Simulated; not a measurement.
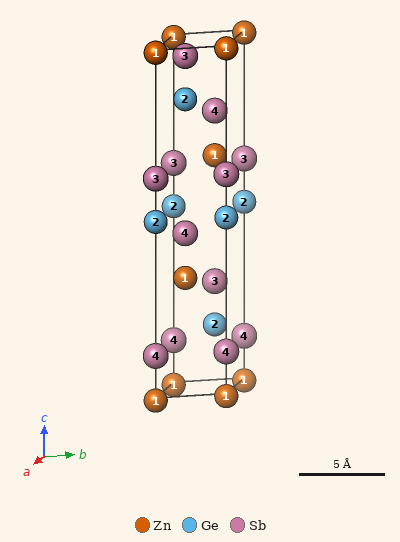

**Figure 1.** The input geometry (spheres-only view of the cell 3 times as large as that of the calculation, set on its symmetry axes, seen slightly off an axis; atoms are numbered from 1 in the order of the input).

# Run report: ZnGeSb₂, Wannier-function calculation (part 1 of 2)

System: ZnGeSb₂ (R3m, 4 atoms in the cell).
Method: maximally localised Wannier functions of PBE bands, plane waves, PAW, no spin polarisation.

The structure was built on a prototype by a generator; it need not be a known phase. The geometry comes from this level: r2SCAN. It belongs to a series of runs on one base structure; here: metal d and anion p, disentangled. Figures and captions count atoms from 1; the log counts them from 0 in places.

## Output
```
basis.fft_grid_basis auto: the FFT boxes are laid along the combinations [[1, -1, 0], [0, 1, 0], [0, -1, 1]] of the cell's own vectors, 4.340, 7.466 and 4.340 Å long. The dense box has 30×50×30 points. Along the cell's own vectors, as sized, it would have 50×50×50, 2.78 times as many. Of the 6 symmetry operations that the crystal satisfies within crystal.symmetry.tolerance (time reversal apart; of a slab, those that keep its plane) the dense box along the cell's own vectors carries 6, and the one as laid loses 4 of those. basis.fft_grid_basis: typed keeps the cell's own vectors: state it where this run's energies or levels are differenced outside the engine with another run's, or held beside a run that keeps those vectors. Those combinations have planes normal to reciprocal vector 3, as the cell's own vectors have. Each planar average written beside output.write_density, output.write_potential has a row for each plane of the box: 30. The volumetric files lie along those combinations, not along the cell's own vectors: a cube or XSF file states them, and fields.json those of NumPy files.
scf.n_extra_bands = 14 over 28 filled bands (N_el = 56.0): the run solves 42 bands
Engine: dft, aarch64-unknown-linux-gnu
Pseudopotentials: kind: paw
Pseudopotential: Zn, paw, valence charge 12, recommended cutoff 420 eV (normal), Zn.paw
Pseudopotential: Ge, paw, valence charge 14, recommended cutoff 420 eV (normal), Ge.paw
Pseudopotential: Sb, paw, valence charge 15, recommended cutoff 420 eV (normal), Sb.paw
Functional definition: PBE
  parameter kappa = 0.804
  parameter beta = 0.06672455060314922
  exchange = pbe_x(kappa = kappa, mu = beta*pi^2/3)
  correlation = pbe_c(beta = beta)
Crystal: 4 atoms, lattice volume = 114.710 Å³
Basis set: ecut = 420 eV, 2255 PW (Γ), FFT grids on a1−a2, a2, −a2+a3
Bands: 42, of which v1, the nominal top of the filled ones, is band 28 counted from 1 (27 counted from 0)
Symmetry: 6 space group operations
Space group: R3m (ITA 160), of the structure as read, at distance tolerance 4.9e-5 Å
k-points: 32 of 216 (time reversal used)
Non-local potential: Zn, projectors of the file, l = 0: 2, l = 1: 2, l = 2: 3, l = 3: 1
Non-local potential: Ge, projectors of the file, l = 0: 2, l = 1: 2, l = 2: 3, l = 3: 1
Non-local potential: Sb, projectors of the file, l = 0: 2, l = 1: 2, l = 2: 2, l = 3: 2
PAW form: soft (Blöchl's): semilocal exchange-correlation on the pseudo side does not see the compensation charge
PAW one-centre angular grid: Zn, 590 points (default); XC on 64 Gauss nodes
PAW one-centre angular grid: Ge, 590 points (default); XC on 64 Gauss nodes
PAW one-centre angular grid: Sb, 590 points (default); XC on 64 Gauss nodes
Initial density: superposition of atomic densities (neutral atoms: chi_scale 0, normalization atom), corrected by the library's trained network
Initial wavefunctions: pseudopotential atomic-orbital guess
Functional: x = pbe(κ = 0.804, μ = 0.2195149727645171), c = pbe(β = 0.06672455060314922)
SCF iter   1: F=—  HF=-20582.887010 eV  |F-HF|=—  |Δ(HF+E_count)|=         —  Δρ=1.57e-3  dr2=8.46e-3  ethr=1.77e-3  ⟨swp⟩=7.2  Hψ=6526  notcnv=0  defer=123
preconditioner: auto → LDOS  [metal: Δε(μ)=0.039 eV  Ē_g=12.008 eV  σ=0.020 eV  W_gap=0.45  n_scr=28 (ndim 8)  ℏωp=17.7 eV  f_vac=0.078  D(μ)=1.50/eV (n_scr^D=2)  β→1.0]
SCF iter   2: F=—  HF=-20582.885265 eV  |F-HF|=—  |Δ(HF+E_count)|=   1.75e-3  Δρ=1.52e-3  dr2=2.91e-3  ethr=1.51e-5  ⟨swp⟩=2.3  Hψ=2706  notcnv=0  defer=254
SCF iter   3: F=—  HF=-20582.884363 eV  |F-HF|=—  |Δ(HF+E_count)|=   9.02e-4  Δρ=8.13e-4  dr2=5.52e-4  ethr=5.19e-6  ⟨swp⟩=2.0  Hψ=2180  notcnv=0  defer=254
SCF iter   4: F=—  HF=-20582.884154 eV  |F-HF|=—  |Δ(HF+E_count)|=   2.09e-4  Δρ=2.65e-4  dr2=5.93e-5  ethr=9.85e-7  ⟨swp⟩=2.0  Hψ=1512  notcnv=0  defer=254
SCF iter   5: F=—  HF=-20582.884133 eV  |F-HF|=—  |Δ(HF+E_count)|=   2.05e-5  Δρ=8.73e-5  dr2=7.07e-6  ethr=1.06e-7  ⟨swp⟩=2.1  Hψ=1869  notcnv=0  defer=254
SCF iter   6: F=—  HF=-20582.884133 eV  |F-HF|=—  |Δ(HF+E_count)|=   4.15e-7  Δρ=3.65e-5  dr2=1.50e-6  ethr=1.26e-8  ⟨swp⟩=2.6  Hψ=1948  notcnv=0  defer=254
SCF iter   7: F=—  HF=-20582.884133 eV  |F-HF|=—  |Δ(HF+E_count)|=   6.75e-8  Δρ=9.41e-6  dr2=1.23e-7  ethr=2.69e-9  ⟨swp⟩=2.0  Hψ=1430  notcnv=0  defer=254
SCF iter   8: F=-20582.884133 eV  HF=-20582.884133 eV  |F-HF|=9.22e-9  |Δ(HF+E_count)|=   1.89e-8  Δρ=3.01e-6  dr2=1.18e-8  ethr=1.79e-10  ⟨swp⟩=11.6  Hψ=6114  notcnv=0
SCF 1 converged in 8 iterations: F = -20582.884133 eV  dr2 = 1.18e-8
  greatest PAW one-centre occupation: 0.998 electrons in one spin orbital (limit 2), on the Ge atom at site 1 (counted from 0), in its partial waves of l = 2
```

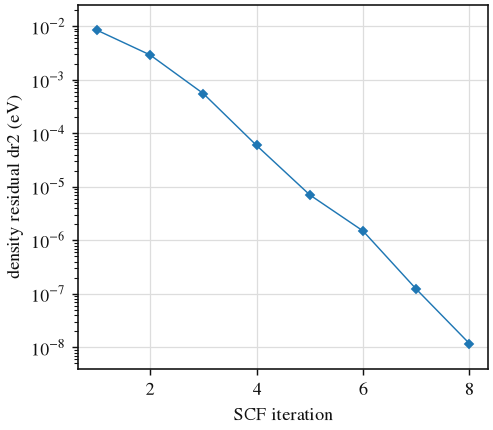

**Figure 2.** Convergence of the self-consistent field: density residual dr2 against the SCF iteration. The residual falls at every step.

```
NSCF: frozen V_eff on 73 k-points
NSCF: frozen V_eff on 16 k-points
the Wannier pass solved 16 of the 64 points of its mesh, and has the states at the others by symmetry: states obtained by the crystal's operations at points that were solved too leave a residual of 3.19e-13 eV (read by the count's bands and the next), within 1.11e-5 eV
NSCF: frozen V_eff on 16 k-points
the Wannier pass solved 16 of the 64 points of its mesh, and has the states at the others by symmetry: states obtained by the crystal's operations at points that were solved too leave a residual of 5.28e-13 eV (read by the count's bands and the next), within 1.11e-5 eV
SCF converged after 8 iterations
Free energy (F): -20582.884133 eV
Harris-Foulkes:  -20582.884133 eV  (|F-HF|=9.22e-9)
Internal energy: -20582.881696 eV  (E = F + TS)
E sigma→0 (E₀):  -20582.882914 eV
Entropy (-TS):   -0.002437 eV (-0.609 meV/atom)
Fermi energy:    7.704864 eV
--- Per-component energies (eV) ---
  E_band       = -549.670357
  E_kinetic    = 656.012484
  E_local      = -8063.544825  (includes V_loc(G=0)·N_el)
  E_nonlocal   = 1753.801924
  E_hartree    = 3553.622568
  E_xc         = -489.315977
  E_vxc        = -308.539953  (∫ρ·V_xc dr)
  E_paw        = -12996.031926  (= ΣΔE_a)
  E_vpaw       = -1694.643690  (= ΣTr[D̂ρ^β])
  E_aug_tail   = -0.000070  (compensation charges beyond the density's cutoff)
  E_ewald      = -4997.425874
  E_smearing   = -0.002437  (= −TS)
  E_closure    = 0.000000  (closes the sum)
  Σ components = -20582.884133   (vs F -20582.884133, Δ=0.00e0)
--- Band table (eV; the first three rows and the last of 32) ---
  k-point 0: bands = ["-21.5994", "-21.5994", "-21.5301", "-21.5301", "-21.5190", "-20.9292", "-20.8742", "-20.8742", "-20.7920", "-20.7920", "-17.3290", "-17.3290", "-17.3051", "-17.3007", "-17.3007", "-4.2317", "-2.1919", "0.4535", "0.4535", "0.5757", "0.6396", "0.6396", "0.8263", "6.0557", "6.0557", "6.3842", "7.6022", "8.1203", "8.1203", "9.4074", "9.6169", "9.6169", "10.3131", "12.1966", "12.1966", "13.1978", "14.5217", "16.1378", "16.1378", "17.0005", "17.0123", "17.0123"]
  k-point 1: bands = ["-21.5993", "-21.5983", "-21.5304", "-21.5301", "-21.5184", "-20.9286", "-20.8746", "-20.8742", "-20.7921", "-20.7909", "-17.3297", "-17.3282", "-17.3045", "-17.3012", "-17.3010", "-3.9878", "-2.0492", "0.4420", "0.4777", "0.5454", "0.6185", "0.6385", "0.8868", "4.3373", "5.6953", "6.0610", "6.8732", "7.4699", "8.2231", "9.6957", "10.4563", "10.4588", "10.9784", "12.3447", "13.0599", "14.1166", "14.6721", "15.2509", "15.8220", "15.8436", "16.7963", "16.8333"]
  k-point 2: bands = ["-21.5992", "-21.5961", "-21.5310", "-21.5301", "-21.5173", "-20.9274", "-20.8754", "-20.8744", "-20.7924", "-20.7889", "-17.3311", "-17.3267", "-17.3034", "-17.3021", "-17.3017", "-3.3084", "-1.8147", "0.1277", "0.5251", "0.5467", "0.6169", "0.6398", "0.8954", "3.4945", "4.1654", "5.1618", "5.6629", "6.6724", "8.4727", "10.1142", "10.7081", "11.6122", "11.8337", "13.2738", "13.5639", "14.3874", "14.6338", "15.7071", "15.7352", "16.5177", "17.1732", "18.0753"]
  k-point 31: bands = ["-21.5994", "-21.5994", "-21.5301", "-21.5301", "-21.5189", "-20.9292", "-20.8742", "-20.8742", "-20.7920", "-20.7920", "-17.3290", "-17.3290", "-17.3051", "-17.3007", "-17.3007", "-4.0389", "-2.7348", "0.3362", "0.4530", "0.4530", "0.6399", "0.6399", "2.6105", "4.2226", "6.1659", "6.1659", "7.4042", "7.6593", "7.6593", "9.5755", "10.1763", "10.1763", "12.4497", "12.5978", "12.5978", "13.2317", "14.3607", "14.8385", "14.8385", "15.5397", "15.5956", "15.5956"]
Wannier search: line search 1 of at most 3000: gauge-dependent spread (as the search counts it) 5.3250198 Å², largest recent change 6.1e0 Å² and fall left 1.9e-1 Å² against conv_tol 1.0e-8 Å², 0 stops escaped
Wannier search: line search 100 of at most 3000: gauge-dependent spread (as the search counts it) 3.7550339 Å², largest recent change 1.3e-7 Å² and fall left 9.3e-9 Å² against conv_tol 1.0e-8 Å², 2 stops escaped
WARN: [file] by an estimate from the overlaps, the levels of the selected subspace lie 0.028 eV from the frozen bands on average, midway between mesh points. Up to 0.02 eV counts as a good interpolation. More projections, another frozen window or a finer output.wannier.kmesh can bring them closer
WARN: [file] 86 periodic images of 86 elements of H(R) lie 4.88e-4 to 1.95e-3 Å beyond their element's nearest image, near the 9.77e-4 Å window within which an element is shared among its images; whether they share it moves the interpolated H(k) by 3.3e-2 eV (Frobenius norm, root mean square over the Brillouin zone); at the model's own mesh points H(k) does not change
```

## File rho_z.tsv
```
# z_ang	rho[e/angstrom^3]
# format = dft-planar-average/11
# lattice	2.169928509	1.252808808	7.032678558
# lattice	-2.169928509	1.252808808	7.032678558
# lattice	0.000000000	-2.505617617	7.032678558
# sites	4
# site	30	2.169928509	1.252808808	7.188732350
# site	32	0.000000000	-0.000000000	10.420047207
# site	51	0.000000000	-0.000000000	7.796699801
# site	51	0.000000000	-0.000000000	18.548761631
0.000000	7.483700e-1
0.248857	6.521590e-1
0.497713	4.888946e-1
0.746570	3.435123e-1
0.995427	2.596272e-1
1.244283	2.289278e-1
1.493140	2.351292e-1
1.741997	2.749028e-1
1.990854	3.504310e-1
2.239710	4.533447e-1
2.488567	5.579358e-1
2.737424	6.395770e-1
2.986280	7.037035e-1
3.235137	7.774521e-1
3.483994	8.420839e-1
3.732850	8.125980e-1
3.981707	6.552680e-1
4.230564	4.561742e-1
4.479420	3.111145e-1
4.728277	2.378727e-1
4.977134	2.120915e-1
5.225991	2.159701e-1
5.474847	2.485414e-1
5.723704	3.147455e-1
5.972561	4.110574e-1
6.221417	5.161692e-1
6.470274	6.001681e-1
6.719131	6.535885e-1
6.967987	6.983816e-1
7.216844	7.458040e-1
```

## File v_z.tsv
```
# z_ang	v_es[eV]	v_tot[eV]
# format = dft-planar-average/11
# xc	pbe
# density_cutoff_ev	1680
# datasets	Zn=:simpson_from_first_knot:soft	Ge=:simpson_from_first_knot:soft	Sb=:simpson_from_first_knot:soft
# lattice	2.169928509	1.252808808	7.032678558
# lattice	-2.169928509	1.252808808	7.032678558
# lattice	0.000000000	-2.505617617	7.032678558
# sites	4
# site	30	2.169928509	1.252808808	7.188732350
# site	32	0.000000000	-0.000000000	10.420047207
# site	51	0.000000000	-0.000000000	7.796699801
# site	51	0.000000000	-0.000000000	18.548761631
0.000000	3.728047e0	-5.673473e0
0.248857	3.975102e0	-5.317816e0
0.497713	4.371637e0	-4.773042e0
0.746570	4.821495e0	-4.165962e0
0.995427	5.224512e0	-3.612851e0
1.244283	5.516745e0	-3.204078e0
1.493140	5.676914e0	-3.009864e0
1.741997	5.678090e0	-3.070783e0
1.990854	5.436651e0	-3.424961e0
2.239710	4.972417e0	-4.008198e0
2.488567	4.468302e0	-4.636053e0
2.737424	4.034481e0	-5.188941e0
2.986280	3.698153e0	-5.601335e0
3.235137	3.496803e0	-5.813829e0
3.483994	3.471869e0	-5.784263e0
3.732850	3.651150e0	-5.496233e0
3.981707	4.030563e0	-4.973837e0
```

The run behind this (4 atoms in its input) took 17 s on 4 threads of Arm Neoverse V1, with a peak memory of 0.57 GiB. Launch command: `dft run input.yaml --threads 4 --pin off --max-ram 3686MiB --backend cpu --events-out ev --progress --plain --runs-dir out`. The host was shared, so the time is rough. The program was a development build.
